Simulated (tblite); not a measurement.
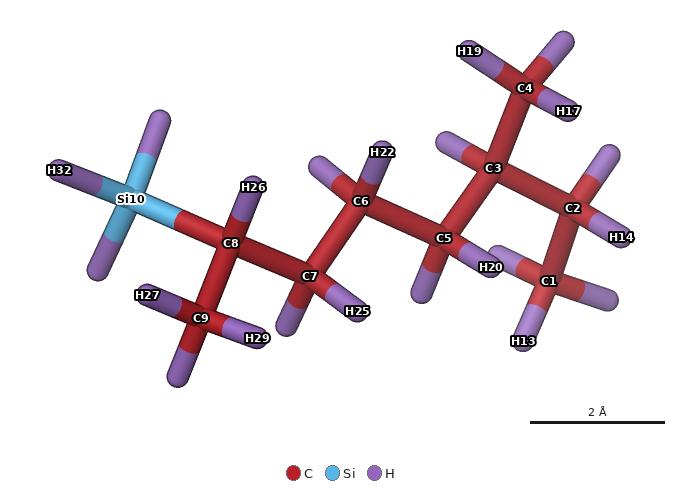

Fig. 1: The starting structure (stick view, seen at a tilt; atoms are numbered from 1 in the order of the input). Bond lengths as drawn: C–C 1.52 to 1.55 Å, C–H 1.08 to 1.11 Å, C–Si 1.91 Å and H–Si 1.48 to 1.49 Å.

# C$_{9}$H$_{22}$Si: geometry relaxation

- system: C$_{9}$H$_{22}$Si
- method: GFN2-xTB geometry optimisation, gas phase (tblite 0.8.0)

### Input file
```
{"job": {"xc": "GFN2-xTB", "basis": "xTB", "kind": "relax"}, "charge": 0, "multiplicity": 1}
C      3.878300    -1.059900    -0.105400
C      3.490900     0.360000     0.313300
C      2.108800     0.802400    -0.153000
C      1.919900     2.301800     0.156500
C      0.977200    -0.055800     0.471300
C     -0.435000     0.333900    -0.006900
C     -1.479200    -0.650600     0.522200
C     -2.930900    -0.256400     0.185200
C     -3.892900    -1.063700     1.081200
Si    -3.403100    -0.444400    -1.659900
H      4.910900    -1.263300     0.152300
H      3.754400    -1.186900    -1.184200
H      3.250400    -1.806600     0.410300
H      3.564500     0.428700     1.412800
H      4.248300     1.048000    -0.081500
H      2.057500     0.694700    -1.235600
H      1.866800     2.465700     1.249200
H      2.757200     2.876000    -0.226400
H      1.010300     2.698400    -0.285800
H      1.032200     0.011800     1.564500
H      1.139500    -1.098900     0.205900
H     -0.680200     1.342200     0.355000
H     -0.441000     0.366800    -1.086100
H     -1.265800    -1.668800     0.150200
H     -1.373300    -0.693400     1.621600
H     -3.084700     0.798700     0.431200
H     -4.939500    -0.768000     0.907600
H     -3.813500    -2.137600     0.904800
H     -3.678900    -0.876800     2.136700
H     -2.543900     0.447700    -2.484700
H     -3.195800    -1.851300    -2.090000
H     -4.824600    -0.063000    -1.856700
```

The first line tells a small driver script what to run in tblite; the rest is the geometry in Å.

Machine: 1 CPU thread, shared host.

Launched with:
```bash
OMP_NUM_THREADS=1 python <driver script> task.json out
```

### What the program printed
```
step      E/eV     max force
  0    -876.97153    0.690
  1    -877.01117    0.305
  2    -877.02095    0.230
  3    -877.02815    0.169
  4    -877.03180    0.163
  5    -877.03478    0.106
  6    -877.03698    0.120
  7    -877.03898    0.101
  8    -877.04037    0.098
  9    -877.04143    0.079
 10    -877.04243    0.076
 11    -877.04353    0.071
 12    -877.04457    0.098
 13    -877.04541    0.086
 14    -877.04608    0.060
 15    -877.04664    0.058
 16    -877.04708    0.041
 17    -877.04737    0.033
 18    -877.04737    0.033
 19    -877.04749    0.031
 20    -877.04772    0.027
 21    -877.04779    0.026
 22    -877.04803    0.029
 23    -877.04815    0.027
 24    -877.04828    0.021
 25    -877.04839    0.022
 26    -877.04851    0.022
 27    -877.04862    0.022
 28    -877.04872    0.021
 29    -877.04883    0.027
 30    -877.04897    0.026
 31    -877.04910    0.025
 32    -877.04923    0.030
 33    -877.04938    0.032
 34    -877.04957    0.029
 35    -877.04980    0.029
 36    -877.05002    0.025
 37    -877.05017    0.024
 38    -877.05028    0.020
 39    -877.05039    0.021
 40    -877.05052    0.025
 41    -877.05066    0.036
 42    -877.05084    0.038
 43    -877.05107    0.031
 44    -877.05134    0.030
 45    -877.05161    0.031
 46    -877.05184    0.032
 47    -877.05204    0.030
 48    -877.05228    0.031
 49    -877.05258    0.035
 50    -877.05292    0.035
 51    -877.05328    0.035
 52    -877.05366    0.039
 53    -877.05405    0.043
 54    -877.05443    0.036
 55    -877.05475    0.031
 56    -877.05503    0.034
 57    -877.05529    0.030
 58    -877.05554    0.032
 59    -877.05576    0.025
 60    -877.05598    0.029
 61    -877.05624    0.029
 62    -877.05652    0.038
 63    -877.05679    0.037
 64    -877.05700    0.028
 65    -877.05721    0.028
 66    -877.05741    0.035
 67    -877.05762    0.040
 68    -877.05784    0.033
 69    -877.05809    0.028
 70    -877.05822    0.026
 71    -877.05843    0.025
 72    -877.05860    0.025
 73    -877.05879    0.030
 74    -877.05897    0.027
 75    -877.05912    0.025
 76    -877.05923    0.021
 77    -877.05932    0.016
 78    -877.05939    0.019
 79    -877.05946    0.021
 80    -877.05953    0.017
 81    -877.05959    0.013
 82    -877.05965    0.015
 83    -877.05972    0.018
 84    -877.05979    0.022
 85    -877.05986    0.016
 86    -877.05993    0.018
 87    -877.05999    0.017
 88    -877.06006    0.021
 89    -877.06014    0.023
 90    -877.06022    0.021
 91    -877.06030    0.020
 92    -877.06039    0.017
 93    -877.06048    0.019
 94    -877.06056    0.018
 95    -877.06062    0.015
 96    -877.06067    0.015
 97    -877.06073    0.017
 98    -877.06080    0.017
 99    -877.06086    0.011
100    -877.06089    0.010
101    -877.06092    0.011
102    -877.06095    0.015
103    -877.06098    0.013
104    -877.06101    0.013
105    -877.06103    0.009
106    -877.06104    0.009
107    -877.06106    0.007
108    -877.06107    0.006
109    -877.06107    0.006
110    -877.06108    0.008
111    -877.06110    0.007
112    -877.06111    0.006
113    -877.06112    0.005
114    -877.06113    0.007
115    -877.06114    0.008
116    -877.06116    0.008
117    -877.06117    0.009
118    -877.06119    0.009
119    -877.06121    0.008
120    -877.06123    0.009
121    -877.06125    0.010
122    -877.06127    0.009
123    -877.06129    0.009
124    -877.06131    0.008
125    -877.06133    0.009
126    -877.06135    0.009
127    -877.06137    0.010
128    -877.06138    0.009
129    -877.06139    0.006
130    -877.06140    0.006
131    -877.06141    0.006
132    -877.06142    0.006
133    -877.06143    0.006
134    -877.06144    0.006
135    -877.06145    0.006
136    -877.06146    0.006
137    -877.06147    0.006
138    -877.06148    0.007
139    -877.06149    0.007
140    -877.06150    0.006
141    -877.06151    0.005
142    -877.06152    0.006
143    -877.06152    0.006
144    -877.06153    0.005
145    -877.06153    0.004
146    -877.06154    0.004
147    -877.06154    0.004
```

### Trajectory as extended XYZ (Å, eV, eV/Å), 7 of the 12 frames kept, from step=0 to step=147
```
32
Properties=species:S:1:pos:R:3:forces:R:3 step=0 energy=-876.97153
C     3.8783   -1.0599   -0.1054   -0.5180  -0.2010   0.0600
C     3.4909    0.3600    0.3133    0.4470  -0.1870   0.4500
C     2.1088    0.8024   -0.1530   -0.5560   0.3200   0.2550
C     1.9199    2.3018    0.1565   -0.0510  -0.2360   0.6210
C     0.9772   -0.0558    0.4713    0.1010   0.3550  -0.1060
C    -0.4350    0.3339   -0.0069    0.2660   0.0870   0.5630
C    -1.4792   -0.6506    0.5222   -0.0860  -0.0410   0.1140
C    -2.9309   -0.2564    0.1852   -0.1700  -0.4080   0.1090
C    -3.8929   -1.0637    1.0812   -0.2360   0.2450  -0.0880
Si   -3.4031   -0.4444   -1.6599    0.1350  -0.0910  -0.2800
H     4.9109   -1.2633    0.1523    0.1050   0.0090   0.0130
H     3.7544   -1.1869   -1.1842    0.0240   0.0000   0.1800
H     3.2504   -1.8066    0.4103    0.2780   0.3200  -0.2680
H     3.5645    0.4287    1.4128   -0.1570  -0.0020  -0.2900
H     4.2483    1.0480   -0.0815   -0.1600  -0.0280  -0.0660
H     2.0575    0.6947   -1.2356   -0.0020  -0.1180  -0.2160
H     1.8668    2.4657    1.2492    0.0400  -0.1070  -0.5040
H     2.7572    2.8760   -0.2264    0.0670   0.0020  -0.0400
H     1.0103    2.6984   -0.2858    0.0140  -0.0870  -0.0310
H     1.0322    0.0118    1.5645   -0.0250   0.0800  -0.1360
H     1.1395   -1.0989    0.2059    0.0500  -0.0580  -0.0600
H    -0.6802    1.3422    0.3550    0.0110  -0.2330  -0.0300
H    -0.4410    0.3668   -1.0861   -0.0710  -0.0850  -0.3600
H    -1.2658   -1.6688    0.1502   -0.1080   0.3720   0.0330
H    -1.3733   -0.6934    1.6216   -0.0570   0.0270  -0.2840
H    -3.0847    0.7987    0.4312    0.1660   0.0490   0.1560
H    -4.9395   -0.7680    0.9076    0.3810  -0.1020  -0.0190
H    -3.8135   -2.1376    0.9048    0.0650   0.1450  -0.0490
H    -3.6789   -0.8768    2.1367    0.0290  -0.0430  -0.0960
H    -2.5439    0.4477   -2.4847   -0.2630  -0.2280   0.1890
H    -3.1958   -1.8513   -2.0900   -0.0660   0.3360   0.1080
H    -4.8246   -0.0630   -1.8567    0.3460  -0.0920   0.0740
32
Properties=species:S:1:pos:R:3:forces:R:3 step=26 energy=-877.04851
C     3.8556   -1.0616   -0.1061   -0.0030   0.0010   0.0000
C     3.4722    0.3512    0.3207    0.0000  -0.0050   0.0000
C     2.0872    0.8058   -0.1622    0.0090   0.0010   0.0020
C     1.9100    2.2892    0.1632   -0.0010  -0.0040  -0.0050
C     0.9744   -0.0417    0.4651    0.0070   0.0070  -0.0050
C    -0.4317    0.3315   -0.0048    0.0000  -0.0030   0.0020
C    -1.4748   -0.6445    0.5320   -0.0050  -0.0090   0.0110
C    -2.9156   -0.2427    0.2031   -0.0080   0.0080  -0.0040
C    -3.8850   -1.0524    1.0653    0.0000  -0.0030   0.0000
Si   -3.3612   -0.4393   -1.6428    0.0010   0.0020  -0.0120
H     4.8942   -1.2595    0.1513   -0.0090   0.0010   0.0010
H     3.7425   -1.1818   -1.1816   -0.0070   0.0080   0.0030
H     3.2399   -1.8056    0.3922    0.0000  -0.0070  -0.0110
H     3.5092    0.4206    1.4107    0.0020   0.0040  -0.0060
H     4.2168    1.0453   -0.0778   -0.0060  -0.0040   0.0060
H     2.0446    0.6812   -1.2508    0.0000   0.0040   0.0070
H     1.8633    2.4378    1.2404    0.0020  -0.0040  -0.0070
H     2.7490    2.8641   -0.2241   -0.0070   0.0000   0.0000
H     1.0003    2.6832   -0.2808    0.0010   0.0000  -0.0030
H     1.0275    0.0521    1.5533   -0.0040  -0.0050  -0.0090
H     1.1471   -1.0895    0.2121   -0.0030   0.0050   0.0150
H    -0.6859    1.3339    0.3440    0.0040   0.0080  -0.0180
H    -0.4576    0.3364   -1.0964   -0.0060   0.0010   0.0030
H    -1.2755   -1.6453    0.1409    0.0050  -0.0140   0.0050
H    -1.3665   -0.6951    1.6204    0.0090  -0.0080   0.0180
H    -3.0338    0.8113    0.4806   -0.0070   0.0110   0.0080
H    -4.9161   -0.7655    0.8693    0.0020   0.0070  -0.0010
H    -3.7854   -2.1169    0.8616    0.0090  -0.0030  -0.0110
H    -3.6842   -0.8930    2.1247   -0.0040  -0.0020   0.0050
H    -2.5490    0.4361   -2.4896    0.0040   0.0030   0.0060
H    -3.1555   -1.8347   -2.0399    0.0050   0.0080   0.0020
H    -4.7712   -0.0791   -1.8182    0.0110  -0.0100  -0.0020
32
Properties=species:S:1:pos:R:3:forces:R:3 step=53 energy=-877.05405
C     3.8267   -1.0646   -0.1526    0.0110   0.0070   0.0050
C     3.4538    0.3367    0.3187    0.0030  -0.0110  -0.0100
C     2.0722    0.8012   -0.1607    0.0090  -0.0110  -0.0020
C     1.9097    2.2915    0.1353   -0.0010  -0.0060   0.0000
C     0.9631   -0.0251    0.4981    0.0120   0.0070   0.0170
C    -0.4375    0.3035   -0.0109    0.0140  -0.0010   0.0120
C    -1.4814   -0.6267    0.5980    0.0020   0.0030  -0.0010
C    -2.9161   -0.2390    0.2353    0.0060   0.0130  -0.0400
C    -3.8974   -1.0804    1.0490   -0.0040   0.0030  -0.0090
Si   -3.2844   -0.4022   -1.6300   -0.0180  -0.0040  -0.0390
H     4.8540   -1.2908    0.1247   -0.0030  -0.0110  -0.0010
H     3.7397   -1.1389   -1.2351    0.0040   0.0040   0.0160
H     3.1825   -1.8157    0.2974    0.0290  -0.0060  -0.0120
H     3.4822    0.3729    1.4109    0.0110   0.0010  -0.0230
H     4.2033    1.0397   -0.0538    0.0000  -0.0160   0.0030
H     2.0147    0.6557   -1.2455    0.0140  -0.0070  -0.0080
H     1.8720    2.4575    1.2098   -0.0030   0.0260   0.0030
H     2.7499    2.8523   -0.2691    0.0020  -0.0030   0.0040
H     1.0013    2.6852   -0.3117   -0.0130  -0.0040   0.0130
H     0.9996    0.1295    1.5792    0.0040   0.0090   0.0210
H     1.1486   -1.0844    0.3105    0.0020   0.0130   0.0000
H    -0.6958    1.3318    0.2474   -0.0040   0.0040  -0.0220
H    -0.4494    0.2127   -1.0991   -0.0240   0.0100   0.0120
H    -1.2873   -1.6538    0.2777   -0.0090  -0.0010  -0.0070
H    -1.3721   -0.6043    1.6877   -0.0060   0.0070   0.0080
H    -3.0598    0.8090    0.5244    0.0080  -0.0040   0.0280
H    -4.9233   -0.7777    0.8542   -0.0250   0.0080   0.0060
H    -3.8020   -2.1343    0.7959    0.0120  -0.0190   0.0080
H    -3.7044   -0.9692    2.1156   -0.0180  -0.0100   0.0200
H    -2.5082    0.5626   -2.4129   -0.0260  -0.0030   0.0020
H    -2.9601   -1.7633   -2.0654    0.0000   0.0090  -0.0010
H    -4.7096   -0.1396   -1.8476    0.0090  -0.0090  -0.0020
32
Properties=species:S:1:pos:R:3:forces:R:3 step=80 energy=-877.05953
C     3.8364   -1.0713   -0.1990   -0.0050   0.0010   0.0010
C     3.4555    0.3137    0.3117   -0.0030   0.0040  -0.0020
C     2.0683    0.7852   -0.1477   -0.0070   0.0030   0.0050
C     1.9278    2.2846    0.1136    0.0040   0.0070  -0.0030
C     0.9541    0.0009    0.5549   -0.0050  -0.0020   0.0000
C    -0.4413    0.2865    0.0000    0.0020   0.0050   0.0040
C    -1.5009   -0.5986    0.6504    0.0120  -0.0020  -0.0020
C    -2.9320   -0.2310    0.2497    0.0100  -0.0010  -0.0020
C    -3.9189   -1.1083    1.0192    0.0010  -0.0040   0.0060
Si   -3.2529   -0.3698   -1.6273    0.0000   0.0010  -0.0140
H     4.8567   -1.3107    0.0930   -0.0060  -0.0020   0.0020
H     3.7746   -1.1063   -1.2848   -0.0010   0.0020   0.0010
H     3.1817   -1.8381    0.2065    0.0020  -0.0060   0.0010
H     3.4957    0.3247    1.4035   -0.0090  -0.0060  -0.0020
H     4.1992    1.0279   -0.0498    0.0050   0.0020  -0.0010
H     1.9884    0.6118   -1.2273    0.0010   0.0030   0.0070
H     1.9298    2.4842    1.1834    0.0060  -0.0010  -0.0010
H     2.7552    2.8289   -0.3361    0.0080   0.0050  -0.0110
H     1.0047    2.6716   -0.3087   -0.0050  -0.0010   0.0030
H     0.9743    0.2362    1.6224   -0.0040  -0.0010  -0.0040
H     1.1491   -1.0679    0.4502   -0.0050  -0.0020  -0.0050
H    -0.7040    1.3313    0.1735   -0.0070   0.0030   0.0070
H    -0.4393    0.1185   -1.0796    0.0030  -0.0050   0.0100
H    -1.3104   -1.6430    0.3893    0.0010  -0.0030   0.0000
H    -1.4069   -0.5150    1.7387    0.0020  -0.0040  -0.0050
H    -3.1045    0.8075    0.5567    0.0040   0.0020   0.0020
H    -4.9453   -0.8163    0.8087   -0.0050   0.0000   0.0020
H    -3.7997   -2.1540    0.7420    0.0010  -0.0090  -0.0020
H    -3.7552   -1.0260    2.0934   -0.0020   0.0100   0.0130
H    -2.5780    0.7046   -2.3582    0.0000  -0.0020  -0.0050
H    -2.7834   -1.6737   -2.1023    0.0080   0.0060  -0.0040
H    -4.6940   -0.2564   -1.8645   -0.0050  -0.0020  -0.0010
32
Properties=species:S:1:pos:R:3:forces:R:3 step=93 energy=-877.06048
C     3.8300   -1.0743   -0.2052   -0.0020   0.0070   0.0060
C     3.4493    0.3074    0.3145    0.0020   0.0020   0.0010
C     2.0642    0.7849   -0.1439    0.0090   0.0050  -0.0060
C     1.9366    2.2873    0.1063   -0.0010   0.0020  -0.0020
C     0.9496    0.0086    0.5658    0.0080   0.0020  -0.0050
C    -0.4441    0.2884    0.0058   -0.0010   0.0010   0.0050
C    -1.5006   -0.6005    0.6542   -0.0120   0.0000  -0.0050
C    -2.9305   -0.2328    0.2503   -0.0110   0.0010  -0.0030
C    -3.9191   -1.1113    1.0179    0.0050   0.0020  -0.0040
Si   -3.2460   -0.3645   -1.6301   -0.0030  -0.0050   0.0170
H     4.8490   -1.3148    0.0910   -0.0110  -0.0150  -0.0040
H     3.7741   -1.1013   -1.2917   -0.0010   0.0010   0.0110
H     3.1725   -1.8435    0.1919    0.0080   0.0000  -0.0050
H     3.4833    0.3088    1.4066    0.0090  -0.0010  -0.0040
H     4.1960    1.0228   -0.0388   -0.0010  -0.0020   0.0070
H     1.9791    0.6044   -1.2217    0.0020   0.0070  -0.0060
H     1.9725    2.4986    1.1732    0.0010  -0.0060   0.0010
H     2.7522    2.8234   -0.3746   -0.0010  -0.0010  -0.0050
H     1.0023    2.6734   -0.2914   -0.0040  -0.0010   0.0010
H     0.9694    0.2509    1.6316   -0.0070   0.0070  -0.0040
H     1.1443   -1.0610    0.4684    0.0000  -0.0050   0.0000
H    -0.7138    1.3320    0.1759    0.0030   0.0050   0.0050
H    -0.4377    0.1168   -1.0732    0.0000   0.0030   0.0030
H    -1.3087   -1.6443    0.3921    0.0050  -0.0030  -0.0050
H    -1.4076   -0.5186    1.7426   -0.0050   0.0000  -0.0020
H    -3.1028    0.8054    0.5591   -0.0030  -0.0040  -0.0010
H    -4.9460   -0.8284    0.7957    0.0090  -0.0010   0.0090
H    -3.7896   -2.1584    0.7493   -0.0010   0.0050   0.0040
H    -3.7649   -1.0182    2.0933   -0.0060   0.0000  -0.0090
H    -2.6040    0.7312   -2.3588    0.0030   0.0090   0.0100
H    -2.7335   -1.6468   -2.1169    0.0040  -0.0140  -0.0060
H    -4.6907   -0.2940   -1.8637    0.0040  -0.0020  -0.0050
32
Properties=species:S:1:pos:R:3:forces:R:3 step=120 energy=-877.06123
C     3.8188   -1.0811   -0.2097   -0.0030  -0.0010  -0.0010
C     3.4468    0.3011    0.3154    0.0020  -0.0060  -0.0010
C     2.0642    0.7865   -0.1431    0.0060  -0.0030  -0.0010
C     1.9449    2.2903    0.1008    0.0010   0.0000  -0.0010
C     0.9460    0.0206    0.5727    0.0030   0.0010  -0.0010
C    -0.4477    0.3012    0.0128   -0.0010  -0.0010  -0.0010
C    -1.5013   -0.5974    0.6532   -0.0030   0.0010   0.0020
C    -2.9333   -0.2367    0.2500    0.0000   0.0020  -0.0030
C    -3.9187   -1.1167    1.0191    0.0050   0.0010  -0.0030
Si   -3.2371   -0.3702   -1.6318   -0.0030   0.0010   0.0050
H     4.8314   -1.3383    0.0942   -0.0080   0.0030   0.0000
H     3.7729   -1.0999   -1.2966    0.0000   0.0010   0.0020
H     3.1486   -1.8456    0.1746    0.0010  -0.0010  -0.0010
H     3.4803    0.2969    1.4075    0.0030   0.0050  -0.0040
H     4.1980    1.0138   -0.0340   -0.0020  -0.0020   0.0050
H     1.9761    0.6025   -1.2202   -0.0010   0.0010  -0.0020
H     2.0100    2.5070    1.1651    0.0010   0.0020   0.0030
H     2.7468    2.8225   -0.4065    0.0060   0.0020   0.0020
H     0.9999    2.6740   -0.2730   -0.0030   0.0020  -0.0020
H     0.9664    0.2718    1.6363    0.0020   0.0020   0.0010
H     1.1362   -1.0507    0.4840    0.0000   0.0000   0.0000
H    -0.7201    1.3431    0.1905   -0.0020  -0.0010   0.0070
H    -0.4389    0.1388   -1.0674   -0.0040  -0.0030  -0.0030
H    -1.3018   -1.6383    0.3843    0.0000   0.0010   0.0000
H    -1.4101   -0.5221    1.7421   -0.0040  -0.0010   0.0060
H    -3.1105    0.8007    0.5585    0.0010   0.0020  -0.0070
H    -4.9462   -0.8380    0.7950    0.0040  -0.0050   0.0020
H    -3.7846   -2.1643    0.7558   -0.0020   0.0000  -0.0020
H    -3.7670   -1.0182    2.0943   -0.0010   0.0000  -0.0030
H    -2.6189    0.7524   -2.3404    0.0020   0.0000  -0.0020
H    -2.6865   -1.6345   -2.1258    0.0040  -0.0030   0.0000
H    -4.6801   -0.3394   -1.8821   -0.0020   0.0010   0.0040
32
Properties=species:S:1:pos:R:3:forces:R:3 step=147 energy=-877.06154
C     3.8040   -1.0900   -0.2151   -0.0010   0.0010   0.0000
C     3.4451    0.2957    0.3097    0.0000  -0.0020   0.0010
C     2.0644    0.7910   -0.1438    0.0010  -0.0030   0.0000
C     1.9559    2.2956    0.1001    0.0000  -0.0020   0.0000
C     0.9451    0.0321    0.5780   -0.0010   0.0000   0.0000
C    -0.4508    0.3180    0.0260    0.0000   0.0010   0.0000
C    -1.5017   -0.5882    0.6603    0.0010   0.0000   0.0000
C    -2.9337   -0.2384    0.2481    0.0000  -0.0010   0.0020
C    -3.9162   -1.1255    1.0127   -0.0010  -0.0010   0.0020
Si   -3.2301   -0.3799   -1.6341    0.0020  -0.0010   0.0000
H     4.8111   -1.3595    0.0959   -0.0020   0.0010  -0.0030
H     3.7657   -1.1065   -1.3024   -0.0010   0.0010   0.0020
H     3.1221   -1.8473    0.1630    0.0030   0.0010   0.0000
H     3.4824    0.2929    1.4016    0.0010   0.0000   0.0000
H     4.2010    1.0021   -0.0421   -0.0020  -0.0020  -0.0010
H     1.9701    0.6073   -1.2204    0.0010  -0.0010  -0.0010
H     2.0242    2.5119    1.1644    0.0000   0.0010   0.0020
H     2.7610    2.8224   -0.4080    0.0010   0.0000   0.0000
H     1.0127    2.6852   -0.2724   -0.0010   0.0020   0.0000
H     0.9729    0.2843    1.6413   -0.0020  -0.0010   0.0000
H     1.1294   -1.0402    0.4894    0.0000   0.0010   0.0000
H    -0.7230    1.3577    0.2163   -0.0010   0.0000  -0.0010
H    -0.4469    0.1661   -1.0559    0.0010   0.0010   0.0010
H    -1.2929   -1.6275    0.3921    0.0000   0.0010  -0.0010
H    -1.4177   -0.5131    1.7500   -0.0010   0.0010   0.0000
H    -3.1204    0.7983    0.5530   -0.0010   0.0010   0.0000
H    -4.9446   -0.8492    0.7905   -0.0010  -0.0020  -0.0030
H    -3.7794   -2.1714    0.7435    0.0020  -0.0010   0.0000
H    -3.7654   -1.0330    2.0884    0.0030   0.0020   0.0010
H    -2.6271    0.7493   -2.3455    0.0010   0.0010   0.0000
H    -2.6593   -1.6370   -2.1237    0.0010  -0.0020   0.0010
H    -4.6733   -0.3716   -1.8854   -0.0010   0.0010  -0.0010
```

### Results in brief

- outcome: converged
- total energy: −877.0615 eV
- wall time: 1.7 s
- peak memory: 0.23 GiB

Hardware used: one thread of Arm Neoverse V1. The machine was shared with other jobs.
